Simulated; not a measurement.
# HfSnO4: from a guess to a relaxed structure, part 2 of 2

Where does this trial cell of HfSnO4 go when cell and atoms are let free?

DFT PBE, scalar-relativistic, plane waves, PAW. Earlier steps stand in the parts before.

### 4 Relaxation on the finer mesh

The end of the coarse run is made exact in the group found at a tolerance of 0.06 Å and reduced to its primitive cell.

Contents of input.yaml:

```yaml
crystal:
  lattice:
    - [3.428805535, -3.4551653265, 0.0]
    - [3.428805535, 3.4551653265, 0.0]
    - [0.0, 0.0, 3.2273849831]
  atoms:
    - { symbol: Hf, position: [0.5, 0.5, 0.5] }
    - { symbol: Sn, position: [0.0, 0.0, 0.0] }
    - { symbol: O, position: [0.6943826175, 0.6943826175, 0.0] }
    - { symbol: O, position: [0.8056607317, 0.1943392683, 0.5] }
    - { symbol: O, position: [0.3056173825, 0.3056173825, 0.0] }
    - { symbol: O, position: [0.1943392683, 0.8056607317, 0.5] }
basis:
  ecutwfc: 420
kpoints:
  mp_grid: { grid: [6, 6, 8] }
hamiltonian:
  xc: pbe
scf:
  occupations: { method: gaussian, width: 0.02 }
output:
  forces: true
  stress: true
  eigenvalues: true
  write_density: true
  write_potential: true
  elf: true
  volumetric_format: npy
relax:
  adjacent_minimum: "off"
  f_tol: 0.01
  max_steps: 80
  cell: { stress_tol: 0.05 }
```

Started as:

```console
dft run input.yaml --threads 1 --pin off --max-ram 2560MiB --backend cpu --events-out ev --progress --plain --runs-dir out
```

Log, shortened:

```text
Warning: RAYON_NUM_THREADS=1 ignored (pool sized by the plan → 1); use --threads N
[...]
Pseudopotentials: kind: paw
Pseudopotential: Hf, paw, valence charge 26, recommended cutoff 420 eV (normal), Hf.paw
Pseudopotential: Sn, paw, valence charge 14, recommended cutoff 420 eV (normal), Sn.paw
Pseudopotential: O, paw, valence charge 6, recommended cutoff 420 eV (normal), O.paw
Functional definition: PBE
[...]
Crystal: 6 atoms, lattice volume = 76.470 Å³
Basis set: ecut = 420 eV, 1495 PW (Γ), exchange–correlation on 72×72×48 points (8 copies of the dense FFT grid, shifted against one another)
Bands: 39, of which v1, the nominal top of the filled ones, is band 32 counted from 1 (31 counted from 0)
Symmetry: 8 space group operations
Space group: Cmmm (ITA 65), of the structure as read, at distance tolerance 4.2e-5 Å
k-points: 65 of 288
[...]
--- Stress (GPa, compression-positive) ---
        0.041182       0.000000       0.000000
        0.000000      -0.033968       0.000000
        0.000000       0.000000       0.035493
  P = ⅓ Tr σ = 0.0142 GPa (0.142 kbar)
--- Band table (eV; the first three rows and the last of 65) ---
[...]
--- Relaxed structure (1 steps of the walk, 1 accepted, 1 SCFs on fresh bases) ---
  F+E_penalty+E_count = -24020.56539105 eV   max|allowed force component| = 7.177e-3 eV/Å   (the final SCF, on the basis selected at the relaxed cell)
  cell:  # Å, volume = 76.4702 Å³
    - [3.428805535, -3.4551653265, 0.0]
    - [3.428805535, 3.4551653265, 0.0]
    - [0.0, 0.0, 3.2273849831]
  atoms:
    - { symbol: Hf, position: [0.5000000000000001, 0.5000000000000001, 0.5] }
    - { symbol: Sn, position: [0.0, 0.0, 0.0] }
    - { symbol: O, position: [0.6943826175000001, 0.6943826175000001, 0.0] }
    - { symbol: O, position: [0.8056607317000002, 0.1943392683000001, 0.5] }
    - { symbol: O, position: [0.30561738250000003, 0.30561738250000003, 0.0] }
    - { symbol: O, position: [0.1943392683000001, 0.8056607317000002, 0.5] }
```

Run time: 9 s. Hardware: 1 thread of AMD EPYC 9R45 (Zen 5), shared host; peak memory 0.5 GiB.

Step by step:

| step | E - E(step 1) (eV/cell) | largest force component (eV/Å) | pressure (GPa) | volume (Å³) |
| --- | --- | --- | --- | --- |
| 1 | 0.0000 | 0.0072 | 0.01 | 76.47 |
| 2 | 0.0000 | 0.0072 | 0.01 | 76.47 |

Step 1 is the start. Step 2 repeats the geometry before it on a plane-wave basis chosen anew for that cell, so its energy need not be comparable with the rows above.

Lengths and angles in the start's conventional setting:

|  | before | after | change |
| --- | --- | --- | --- |
| a (Å) | 6.858 | 6.858 | 0.0 % |
| b (Å) | 6.910 | 6.910 | 0.0 % |
| c (Å) | 3.227 | 3.227 | 0.0 % |
| volume (Å³/atom) | 12.75 | 12.75 | 0.0 % |
| shortest distance (Å) | 2.093 | 2.093 | 0.0 % |
| space group (0.01 Å) | Cmmm | Cmmm | same |

Forces and stress were held to the start's 8 operations: a distortion of lower symmetry was not tested.

Axes a, b and c in the maps are those of this run's conventional cell (a, b, c = 6.858, 6.910, 3.227 Å).

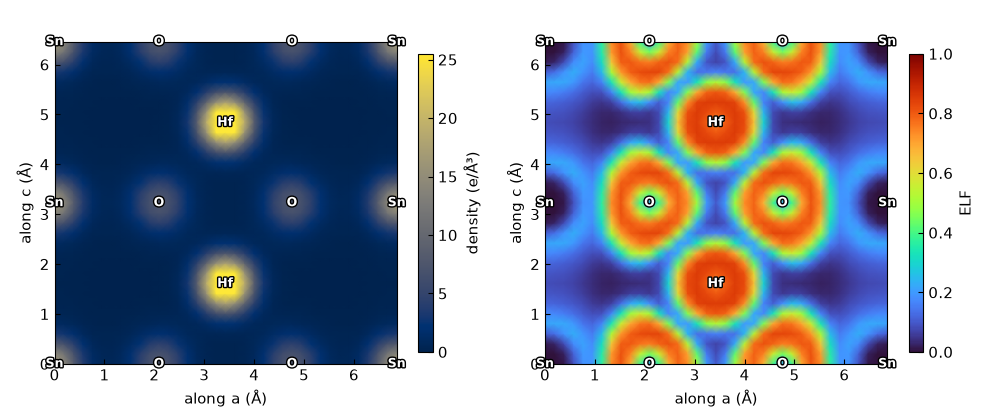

Density (left) and ELF (right) in a lattice plane of the grid's cell (edges 6.86 and 3.23 Å, at 0.000 of the third edge), which holds Hf and Sn and O. Only atoms in the plane are labelled; the density scale stops at 25.50 e/Å³. Both are smooth fields of the valence electrons: close to the nuclei they are not physical.

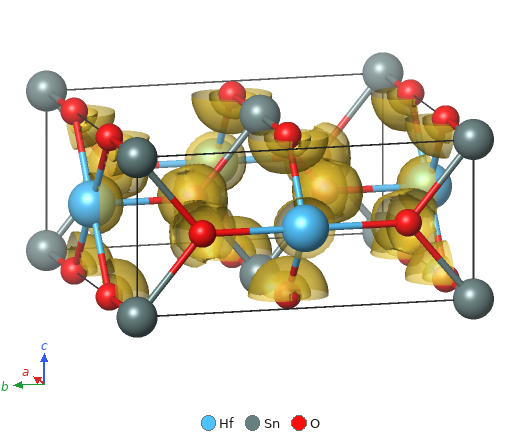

Surface of ELF = 0.79, drawn in one cell.

Outside the cores ELF peaks at 0.85 in the shell around O, 0.6 Å from O.

### 5 Variant: mp_grid.grid [8, 8, 10]

Changes to input.yaml since step 4:

```diff
@@ -15,3 +15,3 @@
 kpoints:
-  mp_grid: { grid: [6, 6, 8] }
+  mp_grid: { grid: [8, 8, 10] }
 hamiltonian:
@@ -22,8 +22,4 @@
   forces: true
+  eigenvalues: true
   stress: true
-  eigenvalues: true
-  write_density: true
-  write_potential: true
-  elf: true
-  volumetric_format: npy
 relax:
```

Started as:

```console
dft run input.yaml --threads 1 --pin off --max-ram 2560MiB --backend cpu --events-out ev --progress --plain --runs-dir out
```

Log:

```text
Warning: RAYON_NUM_THREADS=1 ignored (pool sized by the plan → 1); use --threads N
Engine: dft, x86_64-unknown-linux-gnu
Pseudopotentials: kind: paw
Pseudopotential: Hf, paw, valence charge 26, recommended cutoff 420 eV (normal), Hf.paw
Pseudopotential: Sn, paw, valence charge 14, recommended cutoff 420 eV (normal), Sn.paw
Pseudopotential: O, paw, valence charge 6, recommended cutoff 420 eV (normal), O.paw
Functional definition: PBE
  parameter kappa = 0.804
  parameter beta = 0.06672455060314922
  exchange = pbe_x(kappa = kappa, mu = beta*pi^2/3)
  correlation = pbe_c(beta = beta)
Crystal: 6 atoms, lattice volume = 76.470 Å³
Basis set: ecut = 420 eV, 1495 PW (Γ), exchange–correlation on 72×72×48 points (8 copies of the dense FFT grid, shifted against one another)
Bands: 39, of which v1, the nominal top of the filled ones, is band 32 counted from 1 (31 counted from 0)
Symmetry: 8 space group operations
Space group: Cmmm (ITA 65), of the structure as read, at distance tolerance 4.2e-5 Å
k-points: 126 of 640
Non-local potential: Hf, projectors of the file, l = 0: 3, l = 1: 2, l = 2: 2, l = 3: 3
Non-local potential: Sn, projectors of the file, l = 0: 2, l = 1: 2, l = 2: 2, l = 3: 2
Non-local potential: O, projectors of the file, l = 0: 2, l = 1: 2, l = 2: 1
PAW form: soft (Blöchl's): semilocal exchange-correlation on the pseudo side does not see the compensation charge
PAW one-centre angular grid: Hf, 590 points (default); XC on 64 Gauss nodes
PAW one-centre angular grid: Sn, 590 points (default); XC on 64 Gauss nodes
PAW one-centre angular grid: O, 110 points (default); XC on 64 Gauss nodes
Initial density: superposition of atomic densities (neutral atoms: chi_scale 0, normalization atom), corrected by the library's trained network
Initial wavefunctions: pseudopotential atomic-orbital guess
Functional: x = pbe(κ = 0.804, μ = 0.2195149727645171), c = pbe(β = 0.06672455060314922)
SCF iter   1: F=—  HF=-24020.566571 eV  |F-HF|=—  |Δ(HF+E_count)|=         —  Δρ=3.04e-3  dr2=7.57e-3  ethr=1.77e-3  ⟨swp⟩=6.1  Hψ=18799  notcnv=0  defer=1
preconditioner: auto → Resta (q_TF=auto, 2.649 Å⁻¹)  ε∞=4.3  [insulator: Δε(μ)=2.182 eV  Ē_g=18.374 eV  σ=0.020 eV  W_gap=1.00  n_scr=22 (ndim 8)  ℏωp=33.4 eV  f_vac=0.068  D(μ)=0.00/eV (n_scr^D=0)  ε∞_Penn≈4.3]
SCF iter   2: F=—  HF=-24020.565673 eV  |F-HF|=—  |Δ(HF+E_count)|=   8.98e-4  Δρ=1.55e-3  dr2=1.56e-3  ethr=1.18e-5  ⟨swp⟩=2.0  Hψ=9381  notcnv=0  defer=316
SCF iter   3: F=—  HF=-24020.565576 eV  |F-HF|=—  |Δ(HF+E_count)|=   9.71e-5  Δρ=6.89e-4  dr2=4.13e-4  ethr=2.43e-6  ⟨swp⟩=2.0  Hψ=6066  notcnv=0  defer=316
SCF iter   4: F=—  HF=-24020.565534 eV  |F-HF|=—  |Δ(HF+E_count)|=   4.16e-5  Δρ=1.42e-4  dr2=1.44e-5  ethr=6.45e-7  ⟨swp⟩=2.0  Hψ=6070  notcnv=0  defer=316
SCF iter   5: F=—  HF=-24020.565455 eV  |F-HF|=—  |Δ(HF+E_count)|=   7.92e-5  Δρ=6.66e-5  dr2=3.06e-6  ethr=2.24e-8  ⟨swp⟩=2.0  Hψ=8624  notcnv=0  defer=316
SCF iter   6: F=—  HF=-24020.565454 eV  |F-HF|=—  |Δ(HF+E_count)|=   7.77e-7  Δρ=2.66e-5  dr2=4.62e-7  ethr=4.77e-9  ⟨swp⟩=2.0  Hψ=8630  notcnv=0  defer=316
SCF iter   7: F=-24020.565454 eV  HF=-24020.565454 eV  |F-HF|=2.59e-8  |Δ(HF+E_count)|=   9.81e-8  Δρ=8.67e-6  dr2=5.10e-8  ethr=1.56e-10  ⟨swp⟩=9.4  Hψ=21426  notcnv=0
SCF 1 converged in 7 iterations: F = -24020.565454 eV  dr2 = 5.10e-8
relax step   1: F+E_penalty+E_count = -24020.56545437 eV  Δ(F+E_penalty+E_count) = +0.000e0 eV  max|allowed force component| = 7.218e-3 eV/Å  Δτ_max = 0.0000 Å  P = +0.015 GPa  Ω = 76.470 Å³  (7 SCF iters, dr2 threshold 1.00e-7 eV, accepted)
Initial density: handed on by an earlier stage of this run
Initial wavefunctions: pseudopotential atomic-orbital guess (no wavefunctions were taken with the density)
iter 1 solved again at ethr=2.49e-8 eV; its pass at ethr=3.10e-3 eV (dr2=1.59e-5 eV) is discarded
SCF iter   1: F=—  HF=-24020.565536 eV  |F-HF|=—  |Δ(HF+E_count)|=         —  Δρ=8.64e-6  dr2=4.99e-8  ethr=2.49e-8  ⟨swp⟩=4.0  Hψ=33594  notcnv=0
preconditioner: auto → Resta (q_TF=auto, 2.649 Å⁻¹)  ε∞=4.3  [insulator: Δε(μ)=2.164 eV  Ē_g=18.376 eV  σ=0.020 eV  W_gap=1.00  n_scr=22 (ndim 8)  ℏωp=33.4 eV  f_vac=0.068  D(μ)=0.00/eV (n_scr^D=0)  ε∞_Penn≈4.3]
SCF iter   2: F=—  HF=-24020.565454 eV  |F-HF|=—  |Δ(HF+E_count)|=   8.20e-5  Δρ=5.12e-6  dr2=1.94e-8  ethr=7.80e-11  ⟨swp⟩=2.1  Hψ=8960  notcnv=0
SCF iter   3: F=—  HF=-24020.565454 eV  |F-HF|=—  |Δ(HF+E_count)|=   1.73e-8  Δρ=3.42e-6  dr2=8.28e-9  ethr=3.03e-11  ⟨swp⟩=2.0  Hψ=8932  notcnv=0
SCF iter   4: F=—  HF=-24020.565454 eV  |F-HF|=—  |Δ(HF+E_count)|=  3.49e-10  Δρ=8.36e-7  dr2=5.72e-10  ethr=1.29e-11  ⟨swp⟩=2.0  Hψ=7637  notcnv=0
SCF iter   5: F=—  HF=-24020.565454 eV  |F-HF|=—  |Δ(HF+E_count)|=  1.67e-10  Δρ=3.80e-7  dr2=1.12e-10  ethr=1.00e-12  ⟨swp⟩=2.0  Hψ=8946  notcnv=0
SCF iter   6: F=-24020.565454 eV  HF=-24020.565454 eV  |F-HF|=1.46e-11  |Δ(HF+E_count)|=  2.91e-11  Δρ=2.10e-7  dr2=2.19e-11  ethr=1.00e-12  ⟨swp⟩=5.0  Hψ=18248  notcnv=0
SCF 2 converged in 6 iterations: F = -24020.565454 eV  dr2 = 2.19e-11
relax step   2: F+E_penalty+E_count = -24020.56545438 eV  Δ(F+E_penalty+E_count) = -1.244e-8 eV  max|allowed force component| = 7.224e-3 eV/Å  Δτ_max = 0.0000 Å  P = +0.015 GPa  Ω = 76.470 Å³  stress off target by 4.08e-2 GPa  SCF on the basis re-selected at this cell (its energy is not comparable with the rows above)  (6 SCF iters)
basis re-selected at this cell: Δ(F+E_penalty+E_count) = -1.244e-8 eV, ΔP = -0.000 GPa vs the last step (what re-selecting the basis moved, of the pressure what is left beyond the Pulay correction that the steps carried, after the strain that the cell walked since its last selection, with what the two solves' SCF thresholds leave and, on support functions, any second-order correction that the steps lacked; it is no measure of the basis error at this ecutwfc). This SCF's stress stands 4.08e-2 GPa from its target on what of the cell is left free (relax.cell.stress_tol is 5.00e-2 GPa) and its largest allowed force component is 7.22e-3 eV/Å (relax.f_tol is 1.00e-2 eV/Å): within both
SCF converged after 6 iterations
Free energy (F): -24020.565454 eV
Harris-Foulkes:  -24020.565454 eV  (|F-HF|=1.46e-11)
Internal energy: -24020.565454 eV  (E = F + TS)
E sigma→0 (E₀):  -24020.565454 eV
Fermi energy:    11.445569 eV
--- Per-component energies (eV) ---
  E_band       = -177.415067
  E_kinetic    = 1308.696658
  E_local      = -8482.011812  (includes V_loc(G=0)·N_el)
  E_nonlocal   = -1080.013799
  E_hartree    = 3950.846533
  E_xc         = -973.597766
  E_vxc        = -734.415933  (∫ρ·V_xc dr)
  E_paw        = -11707.613522  (= ΣΔE_a)
  E_vpaw       = 908.626729  (= ΣTr[D̂ρ^β])
  E_aug_tail   = 0.009898  (compensation charges beyond the density's cutoff)
  E_ewald      = -7036.881646
  E_smearing   = -0.000000  (= −TS)
  E_closure    = -0.000000  (closes the sum)
  Σ components = -24020.565454   (vs F -24020.565454, Δ=0.00e0)
--- Forces (eV/Å), atoms counted from 1 ---
  atom   1  Hf     0.00000000     0.00000000     0.00000000
  atom   2  Sn     0.00000000     0.00000000     0.00000000
  atom   3  O     -0.00379547     0.00000000     0.00000000
  atom   4  O      0.00000000     0.00722402     0.00000000
  atom   5  O      0.00379547     0.00000000     0.00000000
  atom   6  O      0.00000000    -0.00722402     0.00000000
  max |Σ_I F_I| component: 4.34e-19 eV/Å
--- Stress (GPa, compression-positive) ---
        0.040771       0.000000       0.000000
        0.000000      -0.034645       0.000000
        0.000000       0.000000       0.039461
  P = ⅓ Tr σ = 0.0152 GPa (0.152 kbar)
--- Band table (eV; the first three rows and the last of 126) ---
  k-point 0: bands = ["-50.1514", "-18.9943", "-18.8948", "-18.7121", "-10.2934", "-9.7686", "-9.7392", "-9.6416", "-9.5642", "-7.7674", "-6.1067", "-5.9057", "-5.7210", "-0.0103", "-0.0066", "-0.0019", "0.0279", "0.0316", "0.0407", "0.0580", "3.5542", "6.7754", "6.7754", "6.9404", "6.9542", "7.4241", "8.1319", "8.9410", "9.4241", "9.7426", "9.7631", "10.3636", "12.5276", "14.7646", "16.3680", "16.7103", "16.8660", "19.5514", "20.0202"]
  k-point 1: bands = ["-50.1495", "-18.9804", "-18.8909", "-18.7727", "-10.2562", "-9.8116", "-9.7548", "-9.6401", "-9.5723", "-7.6868", "-5.9811", "-5.9655", "-5.7010", "-0.0073", "-0.0048", "-0.0000", "0.0297", "0.0299", "0.0355", "0.0530", "3.6029", "6.5361", "6.6543", "6.8619", "7.3373", "7.5307", "8.1577", "8.5285", "9.0596", "9.7116", "9.7720", "10.2955", "12.9345", "15.0677", "16.3120", "16.7534", "17.2004", "19.2309", "19.9403"]
  k-point 2: bands = ["-50.1447", "-18.9435", "-18.9272", "-18.8808", "-10.1624", "-9.9842", "-9.7144", "-9.6361", "-9.5937", "-7.4718", "-6.1211", "-5.6641", "-5.6575", "-0.0009", "-0.0002", "0.0043", "0.0246", "0.0255", "0.0359", "0.0403", "3.7130", "6.1622", "6.3672", "7.1150", "7.4460", "7.6916", "8.1425", "8.2242", "8.2740", "9.5612", "9.7047", "10.0854", "13.8422", "15.6915", "16.2540", "16.4727", "18.3357", "18.8964", "19.1404"]
  k-point 125: bands = ["-50.1319", "-19.3050", "-18.8580", "-18.8470", "-10.3626", "-9.9637", "-9.6500", "-9.6214", "-9.5556", "-6.7478", "-6.5918", "-5.5551", "-4.9206", "-0.0114", "0.0074", "0.0107", "0.0132", "0.0140", "0.0564", "0.0669", "3.3960", "5.0524", "5.1518", "6.8486", "6.9313", "7.3877", "8.9458", "9.1309", "9.3710", "9.4040", "9.5658", "9.9236", "15.3990", "15.4765", "15.5955", "16.6429", "18.1360", "18.5744", "20.7108"]
--- Relaxed structure (1 steps of the walk, 1 accepted, 1 SCFs on fresh bases) ---
  F+E_penalty+E_count = -24020.56545438 eV   max|allowed force component| = 7.224e-3 eV/Å   (the final SCF, on the basis selected at the relaxed cell)
  cell:  # Å, volume = 76.4702 Å³
    - [3.428805535, -3.4551653265, 0.0]
    - [3.428805535, 3.4551653265, 0.0]
    - [0.0, 0.0, 3.2273849831]
  atoms:
    - { symbol: Hf, position: [0.5000000000000001, 0.5000000000000001, 0.5] }
    - { symbol: Sn, position: [0.0, 0.0, 0.0] }
    - { symbol: O, position: [0.6943826175000001, 0.6943826175000001, 0.0] }
    - { symbol: O, position: [0.8056607317000002, 0.1943392683000001, 0.5] }
    - { symbol: O, position: [0.30561738250000003, 0.30561738250000003, 0.0] }
    - { symbol: O, position: [0.1943392683000001, 0.8056607317000002, 0.5] }
```

It took 16 s on 1 thread of AMD EPYC 9R45 (Zen 5), shared host; peak memory 0.6 GiB.

```tsv
run	ending	energy change	pressure (GPa)	gap (eV)	force (eV/Å)	cycles	time
step 4	converged	0	0.0	2.16	0.01	-	9 s
variant	converged	0.0 meV/atom	0.0	2.16	0.01	-	16 s
```

Changing the k-point mesh hardly moves the energy: 0.0 meV/atom.

### 6 What came out

The summary covers parts 1 to 2. Changes of volume or cell count from the first structure of part 1.

| quantity | value |
| --- | --- |
| symmetry at the end (tolerance 0.02 Å) | space group Cmmm (No. 65) |
| conventional cell | a = 6.858 Å, b = 6.910 Å, c = 3.227 Å, α = 90.00°, β = 90.00°, γ = 90.00° |
| volume | 12.75 Å³/atom |
| energy over the elements (uncorrected; H, N, O, F and Cl as molecules), grey Sn | -2.52 eV/atom |
| gap on the mesh | 2.16 eV |

In words: The space group Cmmm (No. 65) is kept, and the volume per atom shrinks by 8.9 % from the first guess. It lies below the elements, which doesn't yet make it stable: competing phases were not computed in this session. No finished test with a distortion of lower symmetry is shown, so the end may be a saddle point. Spin-orbit coupling is left out, which matters for the bands of Hf.
